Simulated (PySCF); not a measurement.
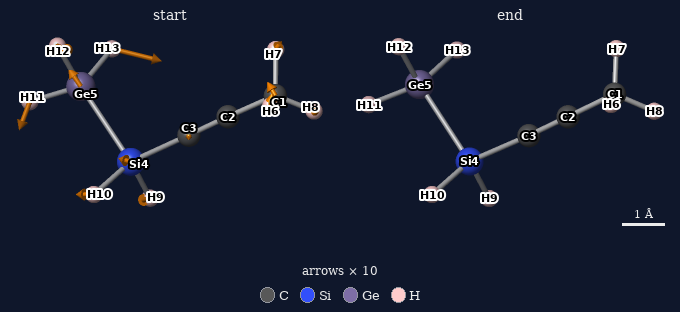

The structure of C3H8GeSi before (left) and after (right) a relaxation, at one scale. The orange arrows give the displacements, magnified 10 times.

Style: ball-and-stick. Shown at a tilt.

The start comes from GFN2-xTB. Its atoms were then displaced at random by about 0.01 Å.

Computed with PBE0-D3(BJ)/def2-SVP geometry optimisation, gas phase in PySCF. 

Question: Summarise the run.

Answer: After 3 geometry steps the energy has fallen by 15.5 kJ/mol. H13 moves most after the best rigid fit: 0.12 Å. Largest moves by element: H 0.12 Å, Ge 0.05 Å, C 0.04 Å, Si 0.04 Å. Near-neighbour distances that change, for instance: Si4–H9 1.457 → 1.495 Å, Ge5–H13 1.503 → 1.540 Å, Ge5–H11 1.511 → 1.541 Å, C3–Si4 1.795 → 1.825 Å. Bond angles that change, for instance: Si4–Ge5–H13 116.8° → 110.6°, H11–Ge5–H12 102.4° → 108.3°, H11–Ge5–H13 102.7° → 108.3°.

The PBE0-D3(BJ)/def2-SVP geometry optimisation behind this (13 atoms in its input) took 28 s of wall time on one thread of Arm Neoverse V1, with a peak memory of 0.54 GiB. The host was shared with other jobs.
